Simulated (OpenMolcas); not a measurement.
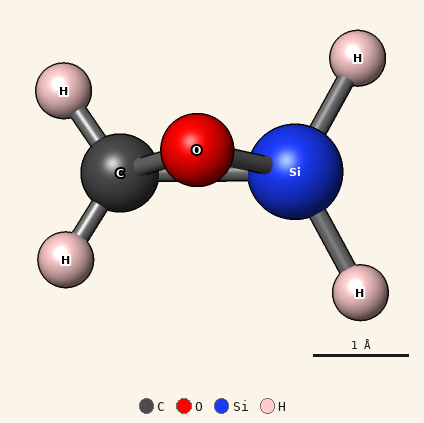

**Figure 1.** The structure as given in the input (ball-and-stick view, seen at a tilt). Bond lengths as drawn: C–H 1.08 Å, C–O 1.47 Å, C–Si 1.84 Å, H–Si 1.45 Å and O–Si 1.64 Å.

Single-point calculation of CH₄OSi (part 1 of 2)

The run: single-point calculation of CH₄OSi, SMILES C1O[SiH2]1. Method and program: FNO-MP2/aug-cc-pVDZ, RHF (OpenMolcas 26.06).

The geometry comes from this level: GFN2-xTB.

The input
```
&GATEWAY
 Coord=struct.xyz
 Basis=aug-cc-pVDZ
 Group=NoSym

&SEWARD
 Medium

&SCF
 Thresholds=1e-11 1e-08 1e-08 1e-06
 PrOrbitals=1 2

&MBPT2
 FNOMP2=0.5
 DoMP2
 Frozen=7
```

File struct.xyz
```
7

C     -0.565460    -0.267790    -0.693370
O     -0.024570    -1.108770     0.381340
Si     0.546130     0.410820     0.612900
H     -1.641920    -0.191990    -0.635400
H     -0.200000    -0.574290    -1.663000
H     -0.056920     1.133360     1.712170
H      1.942730     0.598670     0.285370
```

Hardware: 1 thread of Arm Neoverse V1, 24 GiB of memory available, shared host.

Run as:
```bash
export MOLCAS_MEM=1860
pymolcas test.input > test.log
```

Output
```
--- Start Module: gateway ---

                                              &GATEWAY

                       available to each process: 1.9 GB of memory, 1 thread

++    Symmetry information:
      ---------------------

                    Character Table for C1

                             E
                    a        1  x, y, xy, Rz, z, xz, Ry, yz, Rx, I
--

++    Basis set information:
      ----------------------

      Basis set label: C.AUG-CC-PVDZ.........

      Electronic valence basis set:
      ------------------
      Associated Effective Charge   6.000000 au
      Associated Actual Charge      6.000000 au
      Nuclear Model: Point charge

      Shell  nPrim  nBasis  Cartesian Spherical Contaminant
         s      10       4        X
         p       5       3        X
         d       2       2                 X

      Basis set label: O.AUG-CC-PVDZ.........

      Electronic valence basis set:
      ------------------
      Associated Effective Charge   8.000000 au
      Associated Actual Charge      8.000000 au
      Nuclear Model: Point charge

      Shell  nPrim  nBasis  Cartesian Spherical Contaminant
         s      10       4        X
         p       5       3        X
         d       2       2                 X

      Basis set label: SI.AUG-CC-PVDZ.........

      Electronic valence basis set:
      ------------------
      Associated Effective Charge  14.000000 au
      Associated Actual Charge     14.000000 au
      Nuclear Model: Point charge

      Shell  nPrim  nBasis  Cartesian Spherical Contaminant
         s      13       5        X
         p       9       4        X
         d       2       2                 X

      Basis set label: H.AUG-CC-PVDZ.........

      Electronic valence basis set:
      ------------------
      Associated Effective Charge   1.000000 au
      Associated Actual Charge      1.000000 au
      Nuclear Model: Point charge

      Shell  nPrim  nBasis  Cartesian Spherical Contaminant
         s       5       3        X
         p       2       2        X
--

++    Molecular structure info:
      -------------------------

                    ************************************************
                    **** Cartesian Coordinates / bohr, angstrom ****
                    ************************************************

     Center  Label                x              y              z                     x              y              z
        1      C1              -1.068565      -0.506050      -1.310279             -0.565460      -0.267790      -0.693370
        2      O2              -0.046431      -2.095272       0.720628             -0.024570      -1.108770       0.381340
        3      SI3              1.032036       0.776337       1.158213              0.546130       0.410820       0.612900
        4      H4              -3.102779      -0.362809      -1.200732             -1.641920      -0.191990      -0.635400
        5      H5              -0.377945      -1.085251      -3.142615             -0.200000      -0.574290      -1.663000
        6      H6              -0.107563       2.141740       3.235532             -0.056920       1.133360       1.712170
        7      H7               3.671228       1.131322       0.539271              1.942730       0.598670       0.285370

                    ***************************************
                    *    InterNuclear Distances / bohr    *
                    ***************************************

               1 C1            2 O2            3 SI3           4 H4            5 H5            6 H6
    1 C1       0.000000
    2 O2       2.773981        0.000000
    3 SI3      3.485756        3.098501        0.000000
    4 H4       2.042192        4.004288        4.894790        0.000000
    5 H5       2.042029        4.006830        4.893943        3.423091        0.000000
    6 H6       5.347777        4.927550        2.734642        5.909697        7.153135        0.000000
    7 H7       5.344853        4.925930        2.733941        7.151727        5.904683        4.750792

               7 H7
    7 H7       0.000000

                    *******************************************
                    *    InterNuclear Distances / angstrom    *
                    *******************************************

               1 C1            2 O2            3 SI3           4 H4            5 H5            6 H6
    1 C1       0.000000
    2 O2       1.467927        0.000000
    3 SI3      1.844583        1.639656        0.000000
    4 H4       1.080681        2.118978        2.590211        0.000000
    5 H5       1.080595        2.120323        2.589763        1.811422        0.000000
    6 H6       2.829922        2.607547        1.447110        3.127277        3.785276        0.000000
    7 H7       2.828374        2.606690        1.446739        3.784531        3.124624        2.514011

               7 H7
    7 H7       0.000000

                    **************************************
                    *    Valence Bond Angles / degree    *
                    **************************************
                          Atom centers                 Phi
                      2 O2       1 C1       4 H4       111.59
                      2 O2       1 C1       5 H5       111.71
                      4 H4       1 C1       5 H5       113.89
                      6 H6       3 SI3      7 H7       120.63
--

            Nuclear Potential Energy            109.99307455 au

--- Stop Module: gateway /rc=_RC_ALL_IS_WELL_ ---

--- Start Module: seward ---

                                              &SEWARD

                       available to each process: 1.9 GB of memory, 1 thread

               SEWARD will generate:
                  Multipole Moment integrals up to order  2
                  Kinetic Energy integrals
                  Nuclear Attraction integrals (point charge)
                  One-Electron Hamiltonian integrals
                  Velocity integrals
                  Orbital angular momentum around (  0.2565  -0.2671   0.4605 )
                  Velocity quadrupole around (  0.2565  -0.2671   0.4605 )
                  Cholesky decomposed two-electron repulsion integrals
                   - CD Threshold:   1.00E-06

                   Integrals are discarded if absolute value <: 1.00E-40
                   Integral cutoff threshold is set to       <: 1.00E-40

            Nuclear Potential Energy            109.99307455 au

      Basis set specifications :
      Symmetry species         a
      Basis functions          109

--- Stop Module: seward /rc=_RC_ALL_IS_WELL_ ---
--- Module seward spent 3 seconds ---

--- Start Module: scf ---

                                                &SCF

                       available to each process: 1.9 GB of memory, 1 thread

++    Input section:
      --------------

      Header of the integral files:

      Cartesian coordinates in angstrom:
      -----------------------------------------------------
      No.  Label        X            Y            Z
      -----------------------------------------------------
       1   C1        -0.56546000  -0.26779000  -0.69337000
       2   O2        -0.02457000  -1.10877000   0.38134000
       3   SI3        0.54613000   0.41082000   0.61290000
       4   H4        -1.64192000  -0.19199000  -0.63540000
       5   H5        -0.20000000  -0.57429000  -1.66300000
       6   H6        -0.05692000   1.13336000   1.71217000
       7   H7         1.94273000   0.59867000   0.28537000
      -----------------------------------------------------
      Nuclear repulsion energy =  109.99307455
--

++    Orbital specifications:
      -----------------------

      Symmetry species               1
                                     a
      Frozen orbitals                0
      Occupied orbitals             16
      Secondary orbitals            93
      Deleted orbitals               0
      Total number of orbitals     109
      Number of basis functions    109
--

      Molecular charge                           0.000

++    Optimization specifications:
      ----------------------------

      SCF Algorithm: LK-Cholesky
      LK screening threshold:                     4.50E-02
      Local-Exchange (LK) algorithm.
       - the density matrix is decomposed
      The actual AO density is used
      Number of density matrices in core                 5
      Maximum number of NDDO SCF iterations            400
      Maximum number of HF SCF iterations              400
      Threshold for SCF energy change             1.00E-11
      Threshold for density matrix                1.00E-08
      Threshold for Fock matrix                   1.00E-08
      Threshold for linear dependence             1.00E-09
      Threshold at which DIIS is turned on        1.50E-01
      Maximum depth in the DIIS procedure                5
      Maximum depth in the BFGS Hessian update          30
      Threshold at which QNR/C2DIIS is turned on  7.50E-02
      Threshold for Norm(delta) (QNR/C2DIIS)      1.00E-06
      All orbitals punched on: SCFORB
--

      Input vectors read from INPORB
      Orbital file label: *Guess orbitals

++ Convergence information
                                   SCF        iterations: Energy and convergence statistics

Iter     Tot. SCF        One-elec.       Two-elec.     Energy      Max Dij or  Max Fij      DNorm      TNorm      AccCon     Time
         Energy          Energy          Energy        Change      Delta Norm                                                in Sec.
   1  -403.489995936  -772.928630840   259.445560356   0.00E+00    2.01E-01*   1.44E-01*    8.35E+00   1.64E+02   None         0.
   2  -403.872396705  -776.175621204   262.310149951  -3.82E-01*   1.11E-01*   7.19E-02*    9.81E+00   1.65E+02   EDIIS        0.
   3  -403.919629281  -777.278784561   263.366080732  -4.72E-02*   1.93E-02*   2.88E-02*    9.55E+00   1.65E+02   c2DIIS       0.
   4  -403.959697690  -776.368891139   262.416118901  -4.01E-02*   1.71E-02*   3.14E-03*    9.57E+00   1.65E+02   QNRc2DIIS    0.
   5  -403.960303581  -776.573943912   262.620565782  -6.06E-04*   1.18E-02*   2.25E-03*    9.61E+00   1.65E+02   QNRc2DIIS    0.
   6  -403.960454480  -776.516780773   262.563251745  -1.51E-04*   2.32E-03*   6.59E-04*    9.61E+00   1.65E+02   QNRc2DIIS    0.
   7  -403.960467641  -776.503973295   262.550431107  -1.32E-05*   9.31E-04*   2.01E-04*    9.60E+00   1.65E+02   QNRc2DIIS    0.
   8  -403.960469433  -776.508739325   262.555195344  -1.79E-06*   3.84E-04*   4.62E-05*    9.60E+00   1.65E+02   QNRc2DIIS    0.
   9  -403.960469574  -776.508597188   262.555053066  -1.41E-07*   6.90E-05*   1.59E-05*    9.61E+00   1.65E+02   QNRc2DIIS    0.
  10  -403.960469587  -776.508584942   262.555040807  -1.26E-08*   2.95E-05*   4.20E-06*    9.61E+00   1.65E+02   QNRc2DIIS    0.
  11  -403.960469588  -776.508588044   262.555043908  -1.42E-09*   8.85E-06*   1.21E-06*    9.61E+00   1.65E+02   QNRc2DIIS    0.
  12  -403.960469588  -776.508585325   262.555041188  -1.07E-10*   2.64E-06*   3.26E-07*    9.61E+00   1.65E+02   QNRc2DIIS    0.
  13  -403.960469588  -776.508583303   262.555039167  -1.16E-11*   4.01E-07    5.88E-08*    9.61E+00   1.65E+02   QNRc2DIIS    0.
  14  -403.960469588  -776.508583344   262.555039208   1.36E-12*   1.41E-07    1.47E-08*    9.61E+00   1.65E+02   QNRc2DIIS    0.
  15  -403.960469588  -776.508583389   262.555039252   4.55E-13*   3.04E-08    4.31E-09     9.61E+00   1.65E+02   QNRc2DIIS    0.
  16  -403.960469588  -776.508583375   262.555039239  -4.55E-13    5.80E-09    1.11E-09     9.61E+00   1.65E+02   QNRc2DIIS    0.

       Convergence after  16 Iterations
--

 *****************************************************************************************************************************
 *                                             SCF/KS-DFT Program, Final results                                             *
 *                                                       Final Results                                                       *
 *****************************************************************************************************************************

::    Total SCF energy                               -403.9604695883
      One-electron energy                            -776.5085833752
      Two-electron energy                             262.5550392389
      Nuclear repulsion energy                        109.9930745481
      Kinetic energy (interpolated)                   403.8628184794
      Virial theorem                                    1.0002417928
      Total spin, S(S+1)                                0.0000000000
      Total spin, S                                     0.0000000000
      Max non-diagonal density matrix element           0.0000000053
      Max non-diagonal Fock matrix element              0.0000000005

      All orbitals with orbital energies smaller than  E(LUMO)+0.5 are printed

++    Molecular orbitals:
      -------------------

      Title: SCF orbitals

      Molecular orbitals for symmetry species 1: a

      Basis set list:
        1 C1     1s                 23 C1     *d2+               45 O2     *d2+               67 SI3    *d1-               89 H5     *py
        2 C1     2s                 24 O2     1s                 46 O2     *d2+               68 SI3    *d0                90 H5     *pz
        3 C1     *s                 25 O2     2s                 47 SI3    1s                 69 SI3    *d0                91 H5     *pz
        4 C1     *s                 26 O2     *s                 48 SI3    2s                 70 SI3    *d1+               92 H6     1s
        5 C1     2px                27 O2     *s                 49 SI3    3s                 71 SI3    *d1+               93 H6     *s
        6 C1     *px                28 O2     2px                50 SI3    *s                 72 SI3    *d2+               94 H6     *s
        7 C1     *px                29 O2     *px                51 SI3    *s                 73 SI3    *d2+               95 H6     *px
        8 C1     2py                30 O2     *px                52 SI3    2px                74 H4     1s                 96 H6     *px
        9 C1     *py                31 O2     2py                53 SI3    3px                75 H4     *s                 97 H6     *py
       10 C1     *py                32 O2     *py                54 SI3    *px                76 H4     *s                 98 H6     *py
       11 C1     2pz                33 O2     *py                55 SI3    *px                77 H4     *px                99 H6     *pz
       12 C1     *pz                34 O2     2pz                56 SI3    2py                78 H4     *px               100 H6     *pz
       13 C1     *pz                35 O2     *pz                57 SI3    3py                79 H4     *py               101 H7     1s
       14 C1     *d2-               36 O2     *pz                58 SI3    *py                80 H4     *py               102 H7     *s
       15 C1     *d2-               37 O2     *d2-               59 SI3    *py                81 H4     *pz               103 H7     *s
       16 C1     *d1-               38 O2     *d2-               60 SI3    2pz                82 H4     *pz               104 H7     *px
       17 C1     *d1-               39 O2     *d1-               61 SI3    3pz                83 H5     1s                105 H7     *px
       18 C1     *d0                40 O2     *d1-               62 SI3    *pz                84 H5     *s                106 H7     *py
       19 C1     *d0                41 O2     *d0                63 SI3    *pz                85 H5     *s                107 H7     *py
       20 C1     *d1+               42 O2     *d0                64 SI3    *d2-               86 H5     *px               108 H7     *pz
       21 C1     *d1+               43 O2     *d1+               65 SI3    *d2-               87 H5     *px               109 H7     *pz
       22 C1     *d2+               44 O2     *d1+               66 SI3    *d1-               88 H5     *py

  Index Energy  Occupation Coefficients ...

    1  -68.8178    2.0000         47 SI3    1s     ( 1.000),

    2  -20.5560    2.0000         24 O2     1s     ( 1.001),

    3  -11.2699    2.0000          1 C1     1s     ( 1.003),

    4   -6.1645    2.0000         48 SI3    2s     ( 1.010),

    5   -4.2722    2.0000         56 SI3    2py    ( 0.870),

    6   -4.2706    2.0000         52 SI3    2px    ( 0.437),    56 SI3    2py    (-0.446),    60 SI3    2pz    ( 0.781),

    7   -4.2699    2.0000         52 SI3    2px    (-0.796),    60 SI3    2pz    ( 0.567),

    8   -1.3519    2.0000         25 O2     2s     ( 0.778),

    9   -0.8795    2.0000          2 C1     2s     ( 0.708),    74 H4     1s     ( 0.377),    83 H5     1s     ( 0.377),

   10   -0.7265    2.0000         49 SI3    3s     ( 0.728),
```

Time and hardware: the OpenMolcas run behind this (7 atoms in its input) took 9 s of wall time on one thread of Arm Neoverse V1. The machine was shared with other jobs, which can slow a run.
